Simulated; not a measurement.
# Run report: AlH2F, molecular dynamics (part 1 of 3)

- system: AlH2F
- method: RKS LDA/6-31G

It belongs to a series of runs on one base structure; here: dynamics from the start. Figures and captions count atoms from 1; the log counts them from 0 in places.

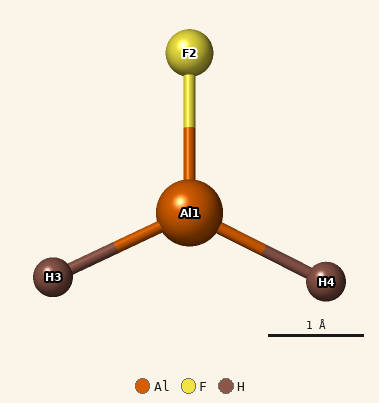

Figure 1. The structure as given in the input (ball-and-stick view, seen at a tilt; atoms are numbered from 1 in the order of the input). Sticks mark near contacts. Bond lengths as drawn: Al–F 1.71 Å and Al–H 1.61 Å.

## Results in brief

```json
{"quantity": "outcome", "value": "finished"}
{"quantity": "mean temperature over the second half", "value": "92 K"}
{"quantity": "trajectory", "value": "250 steps, 125 fs"}
{"quantity": "ensemble", "value": "nvt_nose_hoover"}
{"quantity": "temperature in the input", "value": "100.0 K"}
{"quantity": "time step", "value": "0.5 fs"}
{"quantity": "potential energy (last step)", "value": "−9299.1358 eV"}
{"quantity": "mean-field energy (last step)", "value": "−9299.1358 eV"}
{"quantity": "largest force (length of the vector) (last step)", "value": "0.500 eV/Å"}
{"quantity": "hardware", "value": "1 thread of Arm Neoverse V1, 24 GiB of memory available, shared host"}
{"quantity": "wall time", "value": "96 s"}
{"quantity": "peak memory", "value": "0.071 GiB"}
```

So short a trajectory is not equilibrated.

## The input
```yaml
crystal:
  periodic: [false, false, false]
  atoms:
    - { symbol: Al, position_ang: [0.0, 0.0, -0.038685] }
    - { symbol: F, position_ang: [0.0, 0.0, 1.672455] }
    - { symbol: H, position_ang: [1.442754, 0.0, -0.751885] }
    - { symbol: H, position_ang: [-1.442754, 0.0, -0.751885] }
basis:
  gaussian: { orbitals: "6-31G" }
hamiltonian:
  xc: lda
md:
  timestep: 0.5
  n_steps: 250
  ensemble: nvt_nose_hoover
  temperature: 100.0
  initial_velocities: maxwell_boltzmann
  seed: 183515
  nose_hoover: { tau: 20.0, chain_length: 5 }
  masses: [{ species: H, mass: 3.016 }]
```

Launched with:
```bash
dft run input.yaml --threads 1 --pin off --max-ram 2048MiB --backend cpu --events-out ev --progress --plain --runs-dir out
```

## Log
```
Engine: dft, aarch64-unknown-linux-gnu
Functional definition: SPW92
  exchange = slater_x
  correlation = pw_c
308 factors; integrals over basis functions are off by at most 1.4e-4 eV
mean field evaluation 1: about -9296.7998 eV, gradient 3.6e1 eV
mean field evaluation 2: about -9269.0544 eV, gradient 1.3e2 eV
mean field evaluation 4: about -9299.1259 eV, gradient 3.4e0 eV
mean field evaluation 8: about -9299.1530 eV, gradient 3.5e-3 eV
mean field -9299.15303424 eV, -341.7375708160 hartree, gradient 2.6e-5 eV, S^2 0.000000; 0 other end points of the search recorded, 0 dependent functions left out
the calculation of the forces begins
reference -9299.15307600 eV, -341.7375723506 hartree; 12, 12 occupied and 14, 14 virtual orbitals, 308 factors
md step     0: t =     0.00 fs  T =   100.0 K  F+E_penalty+E_count = -9299.15303424 eV  E_kin = 0.025852 eV  conserved = -9299.12718224 eV  (21 SCF iters)
these checks for a lower state are left out or cut short: starts, cluster_reference, orbital_swaps, neighbouring_geometries, increment
308 factors; integrals over basis functions are off by at most 1.4e-4 eV
mean field evaluation 16: about -9299.1529 eV, gradient 2.8e-5 eV
mean field -9299.15290232 eV, -341.7375659679 hartree, gradient 5.9e-5 eV, S^2 0.000000; 0 other end points of the search recorded, 0 dependent functions left out
the calculation of the forces begins
reference -9299.15294409 eV, -341.7375675029 hartree; 12, 12 occupied and 14, 14 virtual orbitals, 308 factors
md step     1: t =     0.50 fs  T =    99.5 K  F+E_penalty+E_count = -9299.15290232 eV  E_kin = 0.025721 eV  conserved = -9299.12718179 eV  (15 SCF iters)
[... from here on the SCF iterations and repeated set-up lines of each step are left out, up to the last step ...]
md step     2: t =     1.00 fs  T =    97.9 K  F+E_penalty+E_count = -9299.15248714 eV  E_kin = 0.025307 eV  conserved = -9299.12718062 eV  (15 SCF iters)
md step     3: t =     1.50 fs  T =    95.3 K  F+E_penalty+E_count = -9299.15180641 eV  E_kin = 0.024629 eV  conserved = -9299.12717884 eV  (15 SCF iters)
md step     4: t =     2.00 fs  T =    91.7 K  F+E_penalty+E_count = -9299.15088783 eV  E_kin = 0.023715 eV  conserved = -9299.12717651 eV  (15 SCF iters)
md step     5: t =     2.50 fs  T =    87.4 K  F+E_penalty+E_count = -9299.14976783 eV  E_kin = 0.022602 eV  conserved = -9299.12717374 eV  (15 SCF iters)
md step     6: t =     3.00 fs  T =    82.5 K  F+E_penalty+E_count = -9299.14848983 eV  E_kin = 0.021335 eV  conserved = -9299.12717065 eV  (15 SCF iters)
md step     7: t =     3.50 fs  T =    77.2 K  F+E_penalty+E_count = -9299.14710222 eV  E_kin = 0.019963 eV  conserved = -9299.12716739 eV  (15 SCF iters)
md step     8: t =     4.00 fs  T =    71.7 K  F+E_penalty+E_count = -9299.14565620 eV  E_kin = 0.018537 eV  conserved = -9299.12716410 eV  (15 SCF iters)
md step     9: t =     4.50 fs  T =    66.2 K  F+E_penalty+E_count = -9299.14420337 eV  E_kin = 0.017109 eV  conserved = -9299.12716079 eV  (15 SCF iters)
md step    10: t =     5.00 fs  T =    60.8 K  F+E_penalty+E_count = -9299.14279399 eV  E_kin = 0.015730 eV  conserved = -9299.12715785 eV  (15 SCF iters)
md step    11: t =     5.50 fs  T =    55.9 K  F+E_penalty+E_count = -9299.14147407 eV  E_kin = 0.014445 eV  conserved = -9299.12715528 eV  (15 SCF iters)
md step    12: t =     6.00 fs  T =    51.4 K  F+E_penalty+E_count = -9299.14028396 eV  E_kin = 0.013295 eV  conserved = -9299.12715318 eV  (15 SCF iters)
md step    13: t =     6.50 fs  T =    47.6 K  F+E_penalty+E_count = -9299.13925658 eV  E_kin = 0.012312 eV  conserved = -9299.12715165 eV  (15 SCF iters)
md step    14: t =     7.00 fs  T =    44.6 K  F+E_penalty+E_count = -9299.13841612 eV  E_kin = 0.011521 eV  conserved = -9299.12715073 eV  (15 SCF iters)
md step    15: t =     7.50 fs  T =    42.3 K  F+E_penalty+E_count = -9299.13777716 eV  E_kin = 0.010935 eV  conserved = -9299.12715045 eV  (15 SCF iters)
md step    16: t =     8.00 fs  T =    40.9 K  F+E_penalty+E_count = -9299.13734417 eV  E_kin = 0.010562 eV  conserved = -9299.12715081 eV  (15 SCF iters)
md step    17: t =     8.50 fs  T =    40.2 K  F+E_penalty+E_count = -9299.13711153 eV  E_kin = 0.010394 eV  conserved = -9299.12715178 eV  (15 SCF iters)
md step    18: t =     9.00 fs  T =    40.3 K  F+E_penalty+E_count = -9299.13706391 eV  E_kin = 0.010420 eV  conserved = -9299.12715331 eV  (15 SCF iters)
md step    19: t =     9.50 fs  T =    41.1 K  F+E_penalty+E_count = -9299.13717711 eV  E_kin = 0.010615 eV  conserved = -9299.12715531 eV  (15 SCF iters)
md step    20: t =    10.00 fs  T =    42.4 K  F+E_penalty+E_count = -9299.13741921 eV  E_kin = 0.010950 eV  conserved = -9299.12715767 eV  (15 SCF iters)
md step    21: t =    10.50 fs  T =    44.1 K  F+E_penalty+E_count = -9299.13775214 eV  E_kin = 0.011389 eV  conserved = -9299.12716029 eV  (15 SCF iters)
md step    22: t =    11.00 fs  T =    46.0 K  F+E_penalty+E_count = -9299.13813348 eV  E_kin = 0.011890 eV  conserved = -9299.12716316 eV  (15 SCF iters)
md step    23: t =    11.50 fs  T =    48.0 K  F+E_penalty+E_count = -9299.13851798 eV  E_kin = 0.012410 eV  conserved = -9299.12716589 eV  (15 SCF iters)
md step    24: t =    12.00 fs  T =    49.9 K  F+E_penalty+E_count = -9299.13886034 eV  E_kin = 0.012903 eV  conserved = -9299.12716847 eV  (15 SCF iters)
md step    25: t =    12.50 fs  T =    51.6 K  F+E_penalty+E_count = -9299.13911678 eV  E_kin = 0.013328 eV  conserved = -9299.12717077 eV  (15 SCF iters)
md step    26: t =    13.00 fs  T =    52.8 K  F+E_penalty+E_count = -9299.13924723 eV  E_kin = 0.013643 eV  conserved = -9299.12717268 eV  (15 SCF iters)
md step    27: t =    13.50 fs  T =    53.4 K  F+E_penalty+E_count = -9299.13921723 eV  E_kin = 0.013813 eV  conserved = -9299.12717407 eV  (21 SCF iters)
md step    28: t =    14.00 fs  T =    53.4 K  F+E_penalty+E_count = -9299.13899967 eV  E_kin = 0.013809 eV  conserved = -9299.12717487 eV  (15 SCF iters)
md step    29: t =    14.50 fs  T =    52.6 K  F+E_penalty+E_count = -9299.13857621 eV  E_kin = 0.013610 eV  conserved = -9299.12717502 eV  (15 SCF iters)
md step    30: t =    15.00 fs  T =    51.1 K  F+E_penalty+E_count = -9299.13793843 eV  E_kin = 0.013204 eV  conserved = -9299.12717446 eV  (15 SCF iters)
md step    31: t =    15.50 fs  T =    48.7 K  F+E_penalty+E_count = -9299.13708859 eV  E_kin = 0.012591 eV  conserved = -9299.12717320 eV  (15 SCF iters)
md step    32: t =    16.00 fs  T =    45.6 K  F+E_penalty+E_count = -9299.13603989 eV  E_kin = 0.011778 eV  conserved = -9299.12717125 eV  (15 SCF iters)
md step    33: t =    16.50 fs  T =    41.7 K  F+E_penalty+E_count = -9299.13481644 eV  E_kin = 0.010786 eV  conserved = -9299.12716865 eV  (15 SCF iters)
md step    34: t =    17.00 fs  T =    37.3 K  F+E_penalty+E_count = -9299.13345257 eV  E_kin = 0.009645 eV  conserved = -9299.12716550 eV  (15 SCF iters)
md step    35: t =    17.50 fs  T =    32.5 K  F+E_penalty+E_count = -9299.13199182 eV  E_kin = 0.008392 eV  conserved = -9299.12716191 eV  (15 SCF iters)
md step    36: t =    18.00 fs  T =    27.4 K  F+E_penalty+E_count = -9299.13048539 eV  E_kin = 0.007076 eV  conserved = -9299.12715800 eV  (15 SCF iters)
md step    37: t =    18.50 fs  T =    22.2 K  F+E_penalty+E_count = -9299.12899024 eV  E_kin = 0.005748 eV  conserved = -9299.12715394 eV  (15 SCF iters)
md step    38: t =    19.00 fs  T =    17.3 K  F+E_penalty+E_count = -9299.12756680 eV  E_kin = 0.004466 eV  conserved = -9299.12714991 eV  (15 SCF iters)
md step    39: t =    19.50 fs  T =    12.7 K  F+E_penalty+E_count = -9299.12627640 eV  E_kin = 0.003291 eV  conserved = -9299.12714609 eV  (15 SCF iters)
md step    40: t =    20.00 fs  T =     8.8 K  F+E_penalty+E_count = -9299.12517843 eV  E_kin = 0.002281 eV  conserved = -9299.12714254 eV  (15 SCF iters)
md step    41: t =    20.50 fs  T =     5.8 K  F+E_penalty+E_count = -9299.12432807 eV  E_kin = 0.001494 eV  conserved = -9299.12713970 eV  (15 SCF iters)
md step    42: t =    21.00 fs  T =     3.8 K  F+E_penalty+E_count = -9299.12377275 eV  E_kin = 0.000983 eV  conserved = -9299.12713758 eV  (15 SCF iters)
md step    43: t =    21.50 fs  T =     3.1 K  F+E_penalty+E_count = -9299.12355013 eV  E_kin = 0.000793 eV  conserved = -9299.12713633 eV  (15 SCF iters)
md step    44: t =    22.00 fs  T =     3.7 K  F+E_penalty+E_count = -9299.12368575 eV  E_kin = 0.000962 eV  conserved = -9299.12713602 eV  (15 SCF iters)
md step    45: t =    22.50 fs  T =     5.9 K  F+E_penalty+E_count = -9299.12419118 eV  E_kin = 0.001516 eV  conserved = -9299.12713672 eV  (15 SCF iters)
md step    46: t =    23.00 fs  T =     9.6 K  F+E_penalty+E_count = -9299.12506278 eV  E_kin = 0.002469 eV  conserved = -9299.12713840 eV  (15 SCF iters)
md step    47: t =    23.50 fs  T =    14.8 K  F+E_penalty+E_count = -9299.12628118 eV  E_kin = 0.003822 eV  conserved = -9299.12714115 eV  (15 SCF iters)
md step    48: t =    24.00 fs  T =    21.5 K  F+E_penalty+E_count = -9299.12781083 eV  E_kin = 0.005559 eV  conserved = -9299.12714460 eV  (15 SCF iters)
md step    49: t =    24.50 fs  T =    29.6 K  F+E_penalty+E_count = -9299.12960159 eV  E_kin = 0.007654 eV  conserved = -9299.12714871 eV  (15 SCF iters)
md step    50: t =    25.00 fs  T =    38.9 K  F+E_penalty+E_count = -9299.13158971 eV  E_kin = 0.010062 eV  conserved = -9299.12715329 eV  (15 SCF iters)
md step    51: t =    25.50 fs  T =    49.2 K  F+E_penalty+E_count = -9299.13370032 eV  E_kin = 0.012726 eV  conserved = -9299.12715811 eV  (15 SCF iters)
md step    52: t =    26.00 fs  T =    60.3 K  F+E_penalty+E_count = -9299.13585034 eV  E_kin = 0.015577 eV  conserved = -9299.12716289 eV  (15 SCF iters)
md step    53: t =    26.50 fs  T =    71.7 K  F+E_penalty+E_count = -9299.13795203 eV  E_kin = 0.018534 eV  conserved = -9299.12716739 eV  (15 SCF iters)
md step    54: t =    27.00 fs  T =    83.2 K  F+E_penalty+E_count = -9299.13991702 eV  E_kin = 0.021510 eV  conserved = -9299.12717133 eV  (15 SCF iters)
md step    55: t =    27.50 fs  T =    94.4 K  F+E_penalty+E_count = -9299.14166052 eV  E_kin = 0.024412 eV  conserved = -9299.12717447 eV  (21 SCF iters)
md step    56: t =    28.00 fs  T =   105.0 K  F+E_penalty+E_count = -9299.14310571 eV  E_kin = 0.027151 eV  conserved = -9299.12717661 eV  (15 SCF iters)
md step    57: t =    28.50 fs  T =   114.7 K  F+E_penalty+E_count = -9299.14418793 eV  E_kin = 0.029640 eV  conserved = -9299.12717756 eV  (15 SCF iters)
md step    58: t =    29.00 fs  T =   123.0 K  F+E_penalty+E_count = -9299.14485846 eV  E_kin = 0.031804 eV  conserved = -9299.12717722 eV  (15 SCF iters)
md step    59: t =    29.50 fs  T =   129.9 K  F+E_penalty+E_count = -9299.14508764 eV  E_kin = 0.033584 eV  conserved = -9299.12717554 eV  (15 SCF iters)
md step    60: t =    30.00 fs  T =   135.2 K  F+E_penalty+E_count = -9299.14486706 eV  E_kin = 0.034939 eV  conserved = -9299.12717254 eV  (18 SCF iters)
md step    61: t =    30.50 fs  T =   138.7 K  F+E_penalty+E_count = -9299.14421076 eV  E_kin = 0.035852 eV  conserved = -9299.12716830 eV  (16 SCF iters)
md step    62: t =    31.00 fs  T =   140.5 K  F+E_penalty+E_count = -9299.14315503 eV  E_kin = 0.036332 eV  conserved = -9299.12716296 eV  (16 SCF iters)
md step    63: t =    31.50 fs  T =   140.8 K  F+E_penalty+E_count = -9299.14175707 eV  E_kin = 0.036412 eV  conserved = -9299.12715674 eV  (16 SCF iters)
md step    64: t =    32.00 fs  T =   139.8 K  F+E_penalty+E_count = -9299.14009213 eV  E_kin = 0.036147 eV  conserved = -9299.12714978 eV  (16 SCF iters)
md step    65: t =    32.50 fs  T =   137.8 K  F+E_penalty+E_count = -9299.13825020 eV  E_kin = 0.035617 eV  conserved = -9299.12714263 eV  (16 SCF iters)
md step    66: t =    33.00 fs  T =   135.0 K  F+E_penalty+E_count = -9299.13633039 eV  E_kin = 0.034912 eV  conserved = -9299.12713550 eV  (16 SCF iters)
md step    67: t =    33.50 fs  T =   132.0 K  F+E_penalty+E_count = -9299.13443604 eV  E_kin = 0.034135 eV  conserved = -9299.12712873 eV  (16 SCF iters)
md step    68: t =    34.00 fs  T =   129.2 K  F+E_penalty+E_count = -9299.13266870 eV  E_kin = 0.033392 eV  conserved = -9299.12712264 eV  (16 SCF iters)
md step    69: t =    34.50 fs  T =   126.8 K  F+E_penalty+E_count = -9299.13112238 eV  E_kin = 0.032782 eV  conserved = -9299.12711751 eV  (15 SCF iters)
md step    70: t =    35.00 fs  T =   125.3 K  F+E_penalty+E_count = -9299.12987814 eV  E_kin = 0.032396 eV  conserved = -9299.12711361 eV  (15 SCF iters)
md step    71: t =    35.50 fs  T =   125.0 K  F+E_penalty+E_count = -9299.12899944 eV  E_kin = 0.032308 eV  conserved = -9299.12711109 eV  (15 SCF iters)
md step    72: t =    36.00 fs  T =   126.0 K  F+E_penalty+E_count = -9299.12852850 eV  E_kin = 0.032568 eV  conserved = -9299.12711008 eV  (15 SCF iters)
md step    73: t =    36.50 fs  T =   128.4 K  F+E_penalty+E_count = -9299.12848391 eV  E_kin = 0.033206 eV  conserved = -9299.12711058 eV  (15 SCF iters)
md step    74: t =    37.00 fs  T =   132.4 K  F+E_penalty+E_count = -9299.12885957 eV  E_kin = 0.034221 eV  conserved = -9299.12711256 eV  (15 SCF iters)
md step    75: t =    37.50 fs  T =   137.7 K  F+E_penalty+E_count = -9299.12962507 eV  E_kin = 0.035589 eV  conserved = -9299.12711588 eV  (16 SCF iters)
md step    76: t =    38.00 fs  T =   144.1 K  F+E_penalty+E_count = -9299.13072735 eV  E_kin = 0.037259 eV  conserved = -9299.12712035 eV  (16 SCF iters)
md step    77: t =    38.50 fs  T =   151.5 K  F+E_penalty+E_count = -9299.13209357 eV  E_kin = 0.039158 eV  conserved = -9299.12712573 eV  (16 SCF iters)
md step    78: t =    39.00 fs  T =   159.3 K  F+E_penalty+E_count = -9299.13363495 eV  E_kin = 0.041194 eV  conserved = -9299.12713175 eV  (16 SCF iters)
md step    79: t =    39.50 fs  T =   167.3 K  F+E_penalty+E_count = -9299.13525129 eV  E_kin = 0.043263 eV  conserved = -9299.12713811 eV  (16 SCF iters)
md step    80: t =    40.00 fs  T =   175.0 K  F+E_penalty+E_count = -9299.13683600 eV  E_kin = 0.045252 eV  conserved = -9299.12714450 eV  (16 SCF iters)
md step    81: t =    40.50 fs  T =   182.0 K  F+E_penalty+E_count = -9299.13828126 eV  E_kin = 0.047049 eV  conserved = -9299.12715064 eV  (16 SCF iters)
md step    82: t =    41.00 fs  T =   187.8 K  F+E_penalty+E_count = -9299.13948311 eV  E_kin = 0.048542 eV  conserved = -9299.12715627 eV  (21 SCF iters)
md step    83: t =    41.50 fs  T =   192.0 K  F+E_penalty+E_count = -9299.14034617 eV  E_kin = 0.049634 eV  conserved = -9299.12716114 eV  (16 SCF iters)
md step    84: t =    42.00 fs  T =   194.3 K  F+E_penalty+E_count = -9299.14078812 eV  E_kin = 0.050238 eV  conserved = -9299.12716518 eV  (16 SCF iters)
md step    85: t =    42.50 fs  T =   194.5 K  F+E_penalty+E_count = -9299.14074276 eV  E_kin = 0.050289 eV  conserved = -9299.12716796 eV  (15 SCF iters)
md step    86: t =    43.00 fs  T =   192.4 K  F+E_penalty+E_count = -9299.14016370 eV  E_kin = 0.049744 eV  conserved = -9299.12716950 eV  (15 SCF iters)
md step    87: t =    43.50 fs  T =   187.9 K  F+E_penalty+E_count = -9299.13902593 eV  E_kin = 0.048584 eV  conserved = -9299.12716971 eV  (15 SCF iters)
md step    88: t =    44.00 fs  T =   181.1 K  F+E_penalty+E_count = -9299.13732724 eV  E_kin = 0.046816 eV  conserved = -9299.12716857 eV  (18 SCF iters)
md step    89: t =    44.50 fs  T =   172.0 K  F+E_penalty+E_count = -9299.13508858 eV  E_kin = 0.044472 eV  conserved = -9299.12716609 eV  (18 SCF iters)
md step    90: t =    45.00 fs  T =   160.9 K  F+E_penalty+E_count = -9299.13235356 eV  E_kin = 0.041606 eV  conserved = -9299.12716229 eV  (16 SCF iters)
md step    91: t =    45.50 fs  T =   148.1 K  F+E_penalty+E_count = -9299.12918706 eV  E_kin = 0.038296 eV  conserved = -9299.12715719 eV  (16 SCF iters)
md step    92: t =    46.00 fs  T =   134.0 K  F+E_penalty+E_count = -9299.12567341 eV  E_kin = 0.034638 eV  conserved = -9299.12715116 eV  (16 SCF iters)
md step    93: t =    46.50 fs  T =   118.9 K  F+E_penalty+E_count = -9299.12191285 eV  E_kin = 0.030743 eV  conserved = -9299.12714431 eV  (16 SCF iters)
md step    94: t =    47.00 fs  T =   103.4 K  F+E_penalty+E_count = -9299.11801824 eV  E_kin = 0.026729 eV  conserved = -9299.12713688 eV  (16 SCF iters)
md step    95: t =    47.50 fs  T =    87.9 K  F+E_penalty+E_count = -9299.11411071 eV  E_kin = 0.022724 eV  conserved = -9299.12712917 eV  (16 SCF iters)
md step    96: t =    48.00 fs  T =    72.9 K  F+E_penalty+E_count = -9299.11031479 eV  E_kin = 0.018853 eV  conserved = -9299.12712150 eV  (16 SCF iters)
md step    97: t =    48.50 fs  T =    58.9 K  F+E_penalty+E_count = -9299.10675335 eV  E_kin = 0.015240 eV  conserved = -9299.12711420 eV  (16 SCF iters)
md step    98: t =    49.00 fs  T =    46.4 K  F+E_penalty+E_count = -9299.10354239 eV  E_kin = 0.011996 eV  conserved = -9299.12710766 eV  (16 SCF iters)
md step    99: t =    49.50 fs  T =    35.7 K  F+E_penalty+E_count = -9299.10078580 eV  E_kin = 0.009222 eV  conserved = -9299.12710213 eV  (16 SCF iters)
md step   100: t =    50.00 fs  T =    27.1 K  F+E_penalty+E_count = -9299.09857070 eV  E_kin = 0.007001 eV  conserved = -9299.12709790 eV  (15 SCF iters)
md step   101: t =    50.50 fs  T =    20.9 K  F+E_penalty+E_count = -9299.09696328 eV  E_kin = 0.005394 eV  conserved = -9299.12709522 eV  (15 SCF iters)
md step   102: t =    51.00 fs  T =    17.2 K  F+E_penalty+E_count = -9299.09600540 eV  E_kin = 0.004440 eV  conserved = -9299.12709424 eV  (15 SCF iters)
md step   103: t =    51.50 fs  T =    16.1 K  F+E_penalty+E_count = -9299.09571236 eV  E_kin = 0.004153 eV  conserved = -9299.12709503 eV  (15 SCF iters)
```
